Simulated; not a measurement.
# Mo(100) with 4 layers of random Mo-Al, 2x2: scattering by chemical disorder, part 2 of 2

How strongly does chemical disorder scatter in Mo(100) with 4 layers of random Mo-Al, 2x2?

unnamed code; plane-wave DFT, PBE, PAW files; ballistic transport by layer matching (Landauer), zero bias; PAW set soft_1.

So far. Step 2 (With 4 alloy layers): Over the solved energies the transmission per spin lies between 1.32 and 1.33, out of 6.68 channels of the lead on average (up to 6.78).

**3. With 8 alloy layers**

System of this step: Mo(100) with 8 layers of random Mo-Al, 2x2. The cell holds 72 atoms: 48 Mo and 24 Al. Its edges and angles: a = 6.294 Å, b = 6.294 Å, c = 28.323 Å, α = 90.0°, β = 90.0°, γ = 90.0°. It derives from Mo. Regions: lead, 40 atoms (40 Mo); scattering region, 32 atoms (8 Mo and 24 Al). The structure is stacked along c, and the current runs across the ab planes.

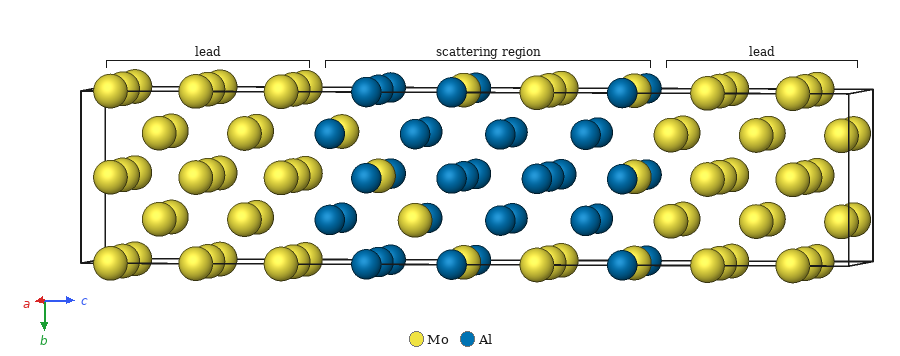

The cell of this step (molybdenum yellow, aluminium blue). Some periodic images of atoms are drawn too.

input.yaml

```yaml
crystal:
  lattice:
    - [6.294, 0.0, 0.0]
    - [0.0, 6.294, 0.0]
    - [0.0, 0.0, 28.323]
  atoms:
    - { symbol: Mo, position: [0.0, 0.0, 0.0277777778] }
    - { symbol: Mo, position: [0.0, 0.5, 0.0277777778] }
    - { symbol: Mo, position: [0.5, 0.0, 0.0277777778] }
    - { symbol: Mo, position: [0.5, 0.5, 0.0277777778] }
    - { symbol: Mo, position: [0.25, 0.25, 0.0833333333] }
    - { symbol: Mo, position: [0.25, 0.75, 0.0833333333] }
    - { symbol: Mo, position: [0.75, 0.25, 0.0833333333] }
    - { symbol: Mo, position: [0.75, 0.75, 0.0833333333] }
    - { symbol: Mo, position: [0.0, 0.0, 0.1388888889] }
    - { symbol: Mo, position: [0.0, 0.5, 0.1388888889] }
    - { symbol: Mo, position: [0.5, 0.0, 0.1388888889] }
    - { symbol: Mo, position: [0.5, 0.5, 0.1388888889] }
    - { symbol: Mo, position: [0.25, 0.25, 0.1944444444] }
    - { symbol: Mo, position: [0.25, 0.75, 0.1944444444] }
    - { symbol: Mo, position: [0.75, 0.25, 0.1944444444] }
    - { symbol: Mo, position: [0.75, 0.75, 0.1944444444] }
    - { symbol: Mo, position: [0.0, 0.0, 0.25] }
    - { symbol: Mo, position: [0.0, 0.5, 0.25] }
    - { symbol: Mo, position: [0.5, 0.0, 0.25] }
    - { symbol: Mo, position: [0.5, 0.5, 0.25] }
    - { symbol: Mo, position: [0.25, 0.25, 0.3055555556] }
    - { symbol: Al, position: [0.25, 0.75, 0.3055555556] }
    - { symbol: Al, position: [0.75, 0.25, 0.3055555556] }
    - { symbol: Al, position: [0.75, 0.75, 0.3055555556] }
    - { symbol: Al, position: [0.0, 0.0, 0.3611111111] }
    - { symbol: Al, position: [0.0, 0.5, 0.3611111111] }
    - { symbol: Al, position: [0.5, 0.0, 0.3611111111] }
    - { symbol: Mo, position: [0.5, 0.5, 0.3611111111] }
    - { symbol: Al, position: [0.25, 0.25, 0.4166666667] }
    - { symbol: Al, position: [0.25, 0.75, 0.4166666667] }
    - { symbol: Al, position: [0.75, 0.25, 0.4166666667] }
    - { symbol: Mo, position: [0.75, 0.75, 0.4166666667] }
    - { symbol: Al, position: [0.0, 0.0, 0.4722222222] }
    - { symbol: Al, position: [0.0, 0.5, 0.4722222222] }
    - { symbol: Mo, position: [0.5, 0.0, 0.4722222222] }
    - { symbol: Al, position: [0.5, 0.5, 0.4722222222] }
    - { symbol: Al, position: [0.25, 0.25, 0.5277777778] }
    - { symbol: Al, position: [0.25, 0.75, 0.5277777778] }
    - { symbol: Al, position: [0.75, 0.25, 0.5277777778] }
    - { symbol: Al, position: [0.75, 0.75, 0.5277777778] }
    - { symbol: Mo, position: [0.0, 0.0, 0.5833333333] }
    - { symbol: Al, position: [0.0, 0.5, 0.5833333333] }
    - { symbol: Mo, position: [0.5, 0.0, 0.5833333333] }
    - { symbol: Al, position: [0.5, 0.5, 0.5833333333] }
    - { symbol: Al, position: [0.25, 0.25, 0.6388888889] }
    - { symbol: Al, position: [0.25, 0.75, 0.6388888889] }
    - { symbol: Al, position: [0.75, 0.25, 0.6388888889] }
    - { symbol: Al, position: [0.75, 0.75, 0.6388888889] }
    - { symbol: Al, position: [0.0, 0.0, 0.6944444444] }
    - { symbol: Al, position: [0.0, 0.5, 0.6944444444] }
    - { symbol: Mo, position: [0.5, 0.0, 0.6944444444] }
    - { symbol: Mo, position: [0.5, 0.5, 0.6944444444] }
    - { symbol: Mo, position: [0.25, 0.25, 0.75] }
    - { symbol: Mo, position: [0.25, 0.75, 0.75] }
    - { symbol: Mo, position: [0.75, 0.25, 0.75] }
    - { symbol: Mo, position: [0.75, 0.75, 0.75] }
    - { symbol: Mo, position: [0.0, 0.0, 0.8055555556] }
    - { symbol: Mo, position: [0.0, 0.5, 0.8055555556] }
    - { symbol: Mo, position: [0.5, 0.0, 0.8055555556] }
    - { symbol: Mo, position: [0.5, 0.5, 0.8055555556] }
    - { symbol: Mo, position: [0.25, 0.25, 0.8611111111] }
    - { symbol: Mo, position: [0.25, 0.75, 0.8611111111] }
    - { symbol: Mo, position: [0.75, 0.25, 0.8611111111] }
    - { symbol: Mo, position: [0.75, 0.75, 0.8611111111] }
    - { symbol: Mo, position: [0.0, 0.0, 0.9166666667] }
    - { symbol: Mo, position: [0.0, 0.5, 0.9166666667] }
    - { symbol: Mo, position: [0.5, 0.0, 0.9166666667] }
    - { symbol: Mo, position: [0.5, 0.5, 0.9166666667] }
    - { symbol: Mo, position: [0.25, 0.25, 0.9722222222] }
    - { symbol: Mo, position: [0.25, 0.75, 0.9722222222] }
    - { symbol: Mo, position: [0.75, 0.25, 0.9722222222] }
    - { symbol: Mo, position: [0.75, 0.75, 0.9722222222] }
kpoints:
  mp_grid: { grid: [4, 4, 1] }
hamiltonian:
  xc: pbe
  pseudopotentials: { kind: paw, paw: { folder: soft_1 } }
scf:
  occupations: { method: fermi_dirac, width: 0.1 }
output:
  transmission: { leads: [[0, 4]], kmesh: [8, 8], e_range: [-0.05, 0.05], de: 0.05 }
  write_potential: true
  write_density: true
  volumetric_format: npy
```

Launch:

```sh
dft run input.yaml --threads 4 --pin off --max-ram 15360MiB --backend cpu --events-out ev --progress --plain --runs-dir out
```

Numbers of over 12 decimals in the logs are rounded to 6 here.

Log:

```text
[...]
Crystal: 72 atoms, lattice volume = 1122.000 Å³
Basis set: ecut = 420 eV, 21955 PW (Γ)
Bands: 447, of which v1, the nominal top of the filled ones, is band 372 counted from 1 (371 counted from 0)
Symmetry: 1 space group operations
[...]
k-points: 10 of 16 (time reversal used)
[...]
SCF iter   1: F=—  HF=-250832.115191 eV  |F-HF|=—  |Δ(HF+E_count)|=         —  Δρ=9.74e-2  dr2=3.22e2  ethr=3.10e-3  ⟨swp⟩=6.9  Hψ=16345  notcnv=0
[...]
SCF iter  10: F=-250793.039506 eV  HF=-250793.039506 eV  |F-HF|=2.07e-9  |Δ(HF+E_count)|=   1.34e-8  Δρ=2.37e-7  dr2=2.31e-9  ethr=1.34e-11  ⟨swp⟩=7.1  Hψ=11997  notcnv=0
SCF 1 converged in 10 iterations: F = -250793.039506 eV  dr2 = 2.31e-9
[...]
transmission: 186 of 1836 steps passed
transmission: 369 of 1836 steps passed
[...]
transmission: 1836 of 1836 steps passed
SCF converged after 10 iterations
Free energy (F): -250793.039506 eV
[...]
Internal energy: -250791.502634 eV  (E = F + TS)
E sigma→0 (E₀):  -250792.271070 eV
Entropy (-TS):   -1.536872 eV (-21.345 meV/atom)
Fermi energy:    16.840249 eV
[...]
--- Band table (eV; the first three rows and the last of 10) ---
  k-point 0: bands = [... 368 lower, 16.8139, 16.8164, 16.8744, 16.9063, 16.9260, 17.0324, 17.0429, 17.0899, ... 71 higher]
  k-point 1: bands = [... 368 lower, 16.8119, 16.8333, 16.8649, 16.8763, 16.9036, 16.9165, 16.9321, 16.9813, ... 71 higher]
  k-point 2: bands = [... 368 lower, 16.6626, 16.7282, 16.7592, 16.7956, 16.9500, 16.9602, 17.0125, 17.0771, ... 71 higher]
  k-point 9: bands = [... 368 lower, 16.4425, 16.5093, 16.5902, 16.6998, 16.7558, 16.8468, 16.9474, 16.9872, ... 71 higher]
--- Transmission ---
  basis      : 349 plane waves across, 54 finite elements along
  points     : 34, standing for a mesh of 8 x 8
[...]
channels       : 6.593750e0 a spin
[...]
slowest decay  : 0.0448 /Å at (0.3750, 0.5000)
  junction   : crystal 0 to crystal 0, 0.70 to 27.45 Å
    transmission   : 1.085869e0 a spin
[...]
```

The job ended after 17 min (4 threads of Arm Neoverse V1, shared host; peak memory 9.4 GiB).

This step gave:

```
free energy                                   : -250793.0395 eV
energy at zero smearing                       : -250792.2711 eV
Fermi energy                                  : 16.84 eV
transmission per spin nearest the Fermi level : 1.086
step of the lead's potential                  : 13.4 meV
```

Per spin. The transmission, zone mean by energy, zero at the Fermi level:

```
energy (eV)  transmission, zone mean
    -0.0500                     1.08
     0.0000                     1.09
     0.0500                     1.05
```

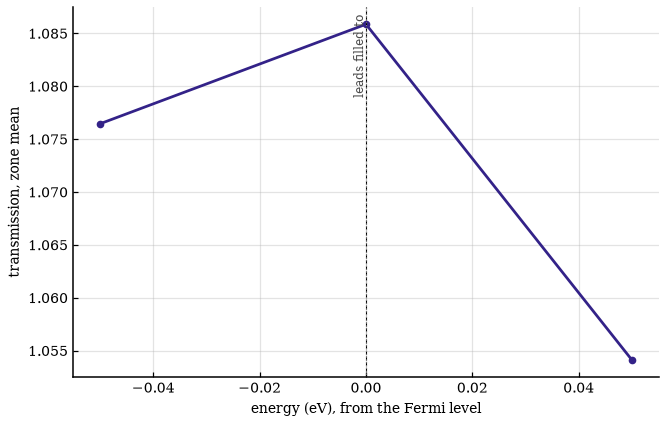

Transmission, zone mean against energy.

Over the solved energies the transmission per spin lies between 1.05 and 1.09, out of 6.64 channels of the lead on average (up to 6.78).

**4. With 12 alloy layers**

System of this step: Mo(100) with 12 layers of random Mo-Al, 2x2. The cell holds 88 atoms: 52 Mo and 36 Al. Its edges and angles: a = 6.294 Å, b = 6.294 Å, c = 34.617 Å, α = 90.0°, β = 90.0°, γ = 90.0°. It derives from Mo. Regions: lead, 40 atoms (40 Mo); scattering region, 48 atoms (36 Al and 12 Mo). The structure is stacked along c, and the current runs across the ab planes.

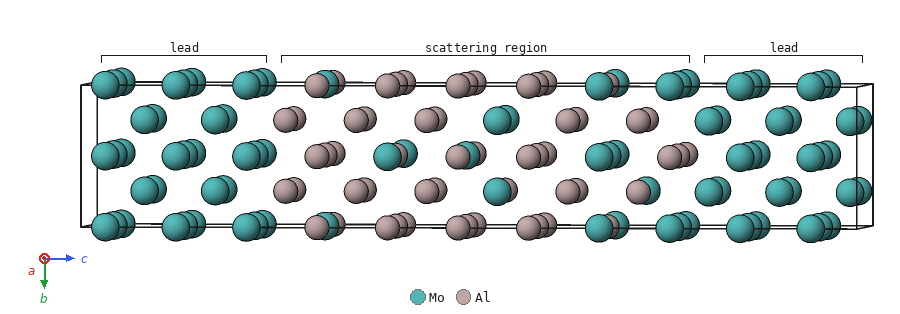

The cell of this step (molybdenum teal, aluminium light grey). Some periodic images of atoms are drawn too.

input.yaml

```yaml
crystal:
  lattice:
    - [6.294, 0.0, 0.0]
    - [0.0, 6.294, 0.0]
    - [0.0, 0.0, 34.617]
  atoms:
    - { symbol: Mo, position: [0.0, 0.0, 0.0227272727] }
    - { symbol: Mo, position: [0.0, 0.5, 0.0227272727] }
    - { symbol: Mo, position: [0.5, 0.0, 0.0227272727] }
    - { symbol: Mo, position: [0.5, 0.5, 0.0227272727] }
    - { symbol: Mo, position: [0.25, 0.25, 0.0681818182] }
    - { symbol: Mo, position: [0.25, 0.75, 0.0681818182] }
    - { symbol: Mo, position: [0.75, 0.25, 0.0681818182] }
    - { symbol: Mo, position: [0.75, 0.75, 0.0681818182] }
    - { symbol: Mo, position: [0.0, 0.0, 0.1136363636] }
    - { symbol: Mo, position: [0.0, 0.5, 0.1136363636] }
    - { symbol: Mo, position: [0.5, 0.0, 0.1136363636] }
    - { symbol: Mo, position: [0.5, 0.5, 0.1136363636] }
    - { symbol: Mo, position: [0.25, 0.25, 0.1590909091] }
    - { symbol: Mo, position: [0.25, 0.75, 0.1590909091] }
    - { symbol: Mo, position: [0.75, 0.25, 0.1590909091] }
    - { symbol: Mo, position: [0.75, 0.75, 0.1590909091] }
    - { symbol: Mo, position: [0.0, 0.0, 0.2045454545] }
    - { symbol: Mo, position: [0.0, 0.5, 0.2045454545] }
    - { symbol: Mo, position: [0.5, 0.0, 0.2045454545] }
    - { symbol: Mo, position: [0.5, 0.5, 0.2045454545] }
    - { symbol: Al, position: [0.25, 0.25, 0.25] }
    - { symbol: Al, position: [0.25, 0.75, 0.25] }
    - { symbol: Al, position: [0.75, 0.25, 0.25] }
    - { symbol: Al, position: [0.75, 0.75, 0.25] }
    - { symbol: Al, position: [0.0, 0.0, 0.2954545455] }
    - { symbol: Al, position: [0.0, 0.5, 0.2954545455] }
    - { symbol: Mo, position: [0.5, 0.0, 0.2954545455] }
    - { symbol: Al, position: [0.5, 0.5, 0.2954545455] }
    - { symbol: Al, position: [0.25, 0.25, 0.3409090909] }
    - { symbol: Al, position: [0.25, 0.75, 0.3409090909] }
    - { symbol: Al, position: [0.75, 0.25, 0.3409090909] }
    - { symbol: Al, position: [0.75, 0.75, 0.3409090909] }
    - { symbol: Al, position: [0.0, 0.0, 0.3863636364] }
    - { symbol: Mo, position: [0.0, 0.5, 0.3863636364] }
    - { symbol: Al, position: [0.5, 0.0, 0.3863636364] }
    - { symbol: Al, position: [0.5, 0.5, 0.3863636364] }
    - { symbol: Al, position: [0.25, 0.25, 0.4318181818] }
    - { symbol: Al, position: [0.25, 0.75, 0.4318181818] }
    - { symbol: Al, position: [0.75, 0.25, 0.4318181818] }
    - { symbol: Al, position: [0.75, 0.75, 0.4318181818] }
    - { symbol: Al, position: [0.0, 0.0, 0.4772727273] }
    - { symbol: Al, position: [0.0, 0.5, 0.4772727273] }
    - { symbol: Al, position: [0.5, 0.0, 0.4772727273] }
    - { symbol: Mo, position: [0.5, 0.5, 0.4772727273] }
    - { symbol: Mo, position: [0.25, 0.25, 0.5227272727] }
    - { symbol: Al, position: [0.25, 0.75, 0.5227272727] }
    - { symbol: Mo, position: [0.75, 0.25, 0.5227272727] }
    - { symbol: Mo, position: [0.75, 0.75, 0.5227272727] }
    - { symbol: Al, position: [0.0, 0.0, 0.5681818182] }
    - { symbol: Al, position: [0.0, 0.5, 0.5681818182] }
    - { symbol: Al, position: [0.5, 0.0, 0.5681818182] }
    - { symbol: Al, position: [0.5, 0.5, 0.5681818182] }
    - { symbol: Al, position: [0.25, 0.25, 0.6136363636] }
    - { symbol: Al, position: [0.25, 0.75, 0.6136363636] }
    - { symbol: Al, position: [0.75, 0.25, 0.6136363636] }
    - { symbol: Al, position: [0.75, 0.75, 0.6136363636] }
    - { symbol: Mo, position: [0.0, 0.0, 0.6590909091] }
    - { symbol: Mo, position: [0.0, 0.5, 0.6590909091] }
    - { symbol: Al, position: [0.5, 0.0, 0.6590909091] }
    - { symbol: Mo, position: [0.5, 0.5, 0.6590909091] }
    - { symbol: Al, position: [0.25, 0.25, 0.7045454545] }
    - { symbol: Mo, position: [0.25, 0.75, 0.7045454545] }
    - { symbol: Al, position: [0.75, 0.25, 0.7045454545] }
    - { symbol: Al, position: [0.75, 0.75, 0.7045454545] }
    - { symbol: Mo, position: [0.0, 0.0, 0.75] }
    - { symbol: Al, position: [0.0, 0.5, 0.75] }
    - { symbol: Mo, position: [0.5, 0.0, 0.75] }
    - { symbol: Al, position: [0.5, 0.5, 0.75] }
    - { symbol: Mo, position: [0.25, 0.25, 0.7954545455] }
    - { symbol: Mo, position: [0.25, 0.75, 0.7954545455] }
    - { symbol: Mo, position: [0.75, 0.25, 0.7954545455] }
    - { symbol: Mo, position: [0.75, 0.75, 0.7954545455] }
    - { symbol: Mo, position: [0.0, 0.0, 0.8409090909] }
    - { symbol: Mo, position: [0.0, 0.5, 0.8409090909] }
    - { symbol: Mo, position: [0.5, 0.0, 0.8409090909] }
    - { symbol: Mo, position: [0.5, 0.5, 0.8409090909] }
    - { symbol: Mo, position: [0.25, 0.25, 0.8863636364] }
    - { symbol: Mo, position: [0.25, 0.75, 0.8863636364] }
    - { symbol: Mo, position: [0.75, 0.25, 0.8863636364] }
    - { symbol: Mo, position: [0.75, 0.75, 0.8863636364] }
    - { symbol: Mo, position: [0.0, 0.0, 0.9318181818] }
    - { symbol: Mo, position: [0.0, 0.5, 0.9318181818] }
    - { symbol: Mo, position: [0.5, 0.0, 0.9318181818] }
    - { symbol: Mo, position: [0.5, 0.5, 0.9318181818] }
    - { symbol: Mo, position: [0.25, 0.25, 0.9772727273] }
    - { symbol: Mo, position: [0.25, 0.75, 0.9772727273] }
    - { symbol: Mo, position: [0.75, 0.25, 0.9772727273] }
    - { symbol: Mo, position: [0.75, 0.75, 0.9772727273] }
kpoints:
  mp_grid: { grid: [4, 4, 1] }
hamiltonian:
  xc: pbe
  pseudopotentials: { kind: paw, paw: { folder: soft_1 } }
scf:
  occupations: { method: fermi_dirac, width: 0.1 }
output:
  transmission: { leads: [[0, 4]], kmesh: [8, 8], e_range: [-0.05, 0.05], de: 0.05 }
  write_potential: true
  write_density: true
  volumetric_format: npy
```

Log:

```text
[...]
Crystal: 88 atoms, lattice volume = 1371.333 Å³
Basis set: ecut = 420 eV, 26839 PW (Γ)
Bands: 506, of which v1, the nominal top of the filled ones, is band 418 counted from 1 (417 counted from 0)
Symmetry: 1 space group operations
[...]
k-points: 10 of 16 (time reversal used)
[...]
SCF iter   1: F=—  HF=-277114.444544 eV  |F-HF|=—  |Δ(HF+E_count)|=         —  Δρ=9.54e-2  dr2=4.34e2  ethr=3.10e-3  ⟨swp⟩=6.8  Hψ=18703  notcnv=0
[...]
SCF iter  10: F=-277068.225790 eV  HF=-277068.225790 eV  |F-HF|=7.45e-9  |Δ(HF+E_count)|=   2.74e-9  Δρ=4.42e-7  dr2=8.02e-9  ethr=1.20e-11  ⟨swp⟩=7.7  Hψ=13958  notcnv=0
SCF 1 converged in 10 iterations: F = -277068.225790 eV  dr2 = 8.02e-9
[...]
transmission: 213 of 2108 steps passed
transmission: 423 of 2108 steps passed
[...]
transmission: 2108 of 2108 steps passed
SCF converged after 10 iterations
Free energy (F): -277068.225790 eV
[...]
Internal energy: -277066.353458 eV  (E = F + TS)
E sigma→0 (E₀):  -277067.289624 eV
Entropy (-TS):   -1.872332 eV (-21.277 meV/atom)
Fermi energy:    15.831047 eV
[...]
--- Band table (eV; the first three rows and the last of 10) ---
  k-point 0: bands = [... 414 lower, 15.8731, 15.8877, 15.9003, 15.9325, 15.9695, 15.9948, 16.0228, 16.0303, ... 84 higher]
  k-point 1: bands = [... 414 lower, 15.8230, 15.8360, 15.8545, 15.8829, 15.8947, 15.9265, 15.9461, 15.9637, ... 84 higher]
  k-point 2: bands = [... 414 lower, 15.7111, 15.7791, 15.8292, 15.8589, 15.8993, 15.9517, 16.0111, 16.0230, ... 84 higher]
  k-point 9: bands = [... 414 lower, 15.4342, 15.5304, 15.5635, 15.6266, 15.6667, 15.7825, 15.8437, 15.8792, ... 84 higher]
--- Transmission ---
  basis      : 349 plane waves across, 62 finite elements along
  points     : 34, standing for a mesh of 8 x 8
[...]
channels       : 6.593750e0 a spin
[...]
slowest decay  : 0.0449 /Å at (0.5000, 0.3750)
  junction   : crystal 0 to crystal 0, 0.70 to 33.74 Å
    transmission   : 7.741938e-1 a spin
[...]
```

It took 24 min on 4 threads; peak memory 12 GiB.

Numbers from this step:

```
free energy                                   : -277068.2258 eV
energy at zero smearing                       : -277067.2896 eV
Fermi energy                                  : 15.83 eV
transmission per spin nearest the Fermi level : 0.7742
step of the lead's potential                  : 14.1 meV
```

Per spin. The transmission, zone mean by energy, zero at the Fermi level:

| energy (eV) | transmission, zone mean |
| --- | --- |
| -0.0500 | 0.681 |
| 0.0000 | 0.774 |
| 0.0500 | 0.629 |

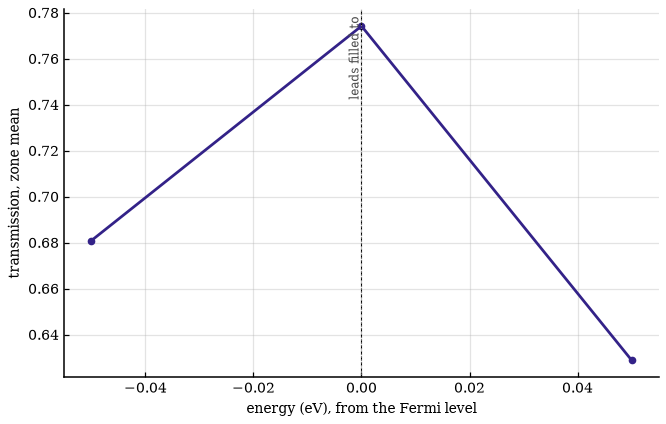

Transmission, zone mean, plotted against energy.

Over the solved energies the transmission per spin lies between 0.629 and 0.774, out of 6.64 channels of the lead on average (up to 6.78).

**5. The fit**

This step: plane-wave DFT, PBE, PAW files; ballistic transport by layer matching (Landauer), zero bias; residual resistivity from the slope of the area resistance, atoms on the host's lattice; PAW set soft_1.

Numbers from this step:

```
resistivity           : 277.1 µΩ cm
intercept             : 1.075 fΩ m²
scatter about the fit : 0.3995 fΩ m²
```

Resistance, by row:

```csv
run,length (Å),T,channels N,RA (fΩ m²)
n4,6.294,1.322,6.677,3.102
n8,12.59,1.072,6.635,3.998
n12,18.88,0.6947,6.635,6.59
```

Table of area resistance by length of the alloy:

```csv
length of the alloy (Å),area resistance (fΩ m²)
6.29,3.10
12.59,4.00
18.88,6.59
```

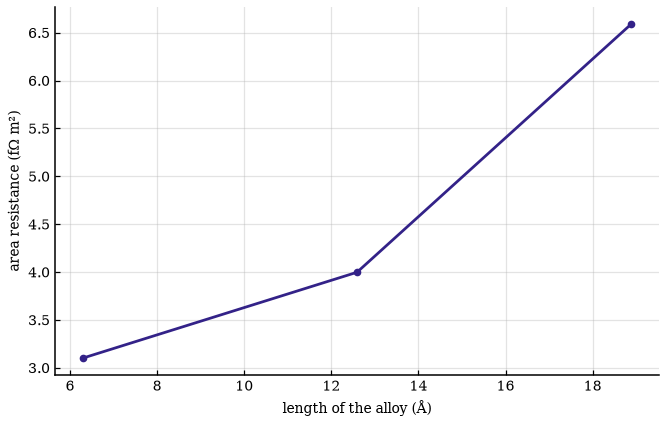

Area resistance, plotted against length of the alloy.

The area resistance goes from 3.1 to 6.6 fΩ m² between 6.3 and 18.9 Å, a slope of 277 µΩ cm.

By hand from the end points: (6.590 − 3.102) fΩ m² / (18.88 − 6.29) Å = 277 µΩ cm, since 1 fΩ m² per Å is 1000 µΩ cm.

**6. Summary of results**

| Item | Value |
| --- | --- |
| resistivity from the slope | 277 µΩ cm |
| area resistance over 6.29 Å | 3.10 fΩ m² |
| area resistance over 12.6 Å | 4.00 fΩ m² |
| area resistance over 18.9 Å | 6.59 fΩ m² |

The slope gives 277 µΩ cm. The points scatter by 0.40 fΩ m² about the line, with one random draw a length in a 2x2 cell, so the slope is a rough value. Read with a model of isotropic scattering on a spherical Fermi surface and the lead's 1.3×10¹⁵ S/m², this slope means a mean free path near 2.1 Å (a rough figure, since the alloy's own channel count differs); over these lengths the model's slope is within 3 % of its bulk resistivity, though a free path of a few ångströms strains the picture. The atoms sit on the host's lattice, so scattering by size misfit is left out. With 75 % of Al, whose own structure is another, this is a hypothetical phase.

[Logs are printed without paths, hosts, clocks, repeated set-up lines and the standing remarks that a program may print on its own settings, such as how far it seeks lower states.]

[Hosts, paths, dates, database ids (printed as entryN), source tags and the programs' standing remarks are cut or masked in the printed files.]
